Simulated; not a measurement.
# The potential across Sc₂CF₂ MXene under Zr₂CF₂ MXene

Sc₂CF₂ MXene under Zr₂CF₂ MXene between vacuum on both sides (r²SCAN-D4, 18 × 18 k-points in the plane). The curve is the electrostatic potential energy of an electron, averaged over planes parallel to the surface; zero is the Fermi level.

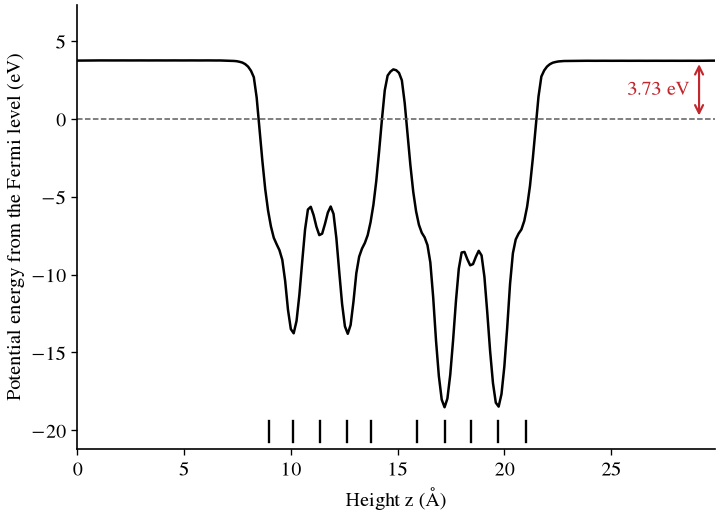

Away from the layers the potential is flat, and its height above the Fermi level is the work function: 3.73 eV on the upper face and 3.75 eV on the lower one. The ticks at the foot mark the ten atomic layers, 12.0 Å from the first to the last. Near the atoms the curve depends on how their cores are smoothed; only its flat parts count here. Both sheets share one cell in the plane, so at least one of them is strained.

Unless a measurement is named, the values are calculated.

Measured cost: 82 s on 4 threads of Arm Neoverse V1, shared host (SCF, bands and DOS, r2SCAN-D4, ZrScCF2, 10 atoms, k-mesh 18×18×1, cutoff 500 eV).
